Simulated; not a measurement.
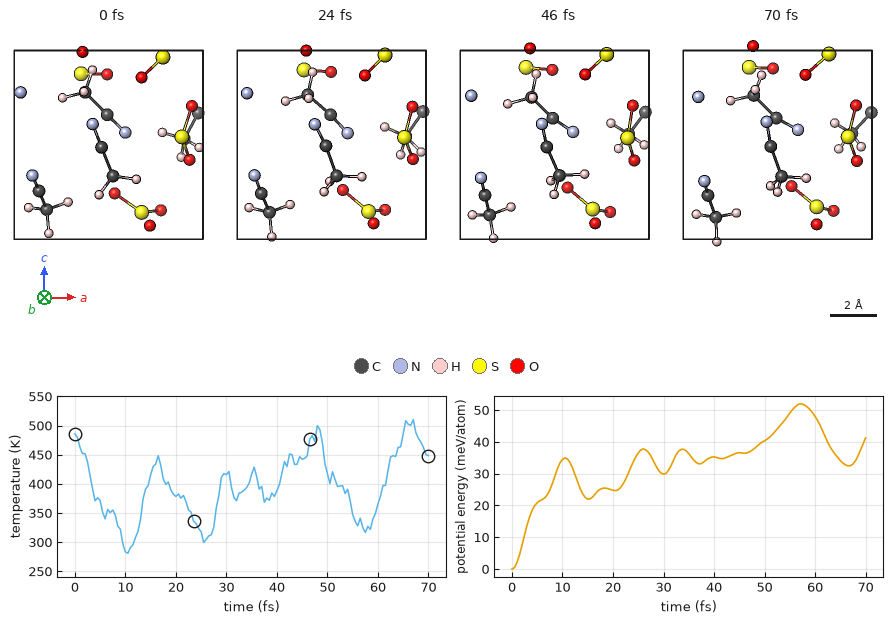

A Born-Oppenheimer molecular dynamics run of a periodic cell with 4 CH3CN + 4 SO2 at 1.205 g/cm³, 70 fs long. Frames and the history of the run. A ball-and-stick model of the simulation cell, seen along the b axis.

These are results of DFT PBE-D3(BJ), scalar-relativistic, plane waves, PAW, not measurements. Run with plane-wave cutoff 420 eV; k-point mesh 1 × 1 × 1; Fermi-Dirac smearing 0.05 eV; low-accuracy preset; Langevin thermostat (NVT); set temperature 500 K; time step 0.5 fs; H given the mass 2.014 u; friction 0.02 per fs.

Question: Describe the run.

Answer: In the second half of the run the atoms are, in the root-mean-square, this far from where they began (common drift taken out): H 0.40 Å, S 0.26 Å, O 0.25 Å, N 0.25 Å, C 0.20 Å. The heavy atoms stay within a fraction of a molecule's size of their starting places; so short a run doesn't tell a liquid from a solid. The mean temperature in the second half is 419 K (standard deviation 51 K). The potential energy in the second half lies on average 39.7 meV per atom above the first frame.

Limits of the set-up: the program's low-accuracy preset was used; masses were changed (H 2.014 u), which shifts the vibrations; the periodic images lie only 8.3 Å apart, so the values are limited by the cell's size.

The PBE-D3(BJ) dynamics run behind this (36 atoms in its input) needed 9.3 min of wall time on one thread of Arm Neoverse V1. Launch command: `dft run input.yaml --threads 1 --pin off --max-ram 3072MiB --backend cpu --events-out ev --progress --plain --runs-dir out`. The host was shared, and the program was a development build.
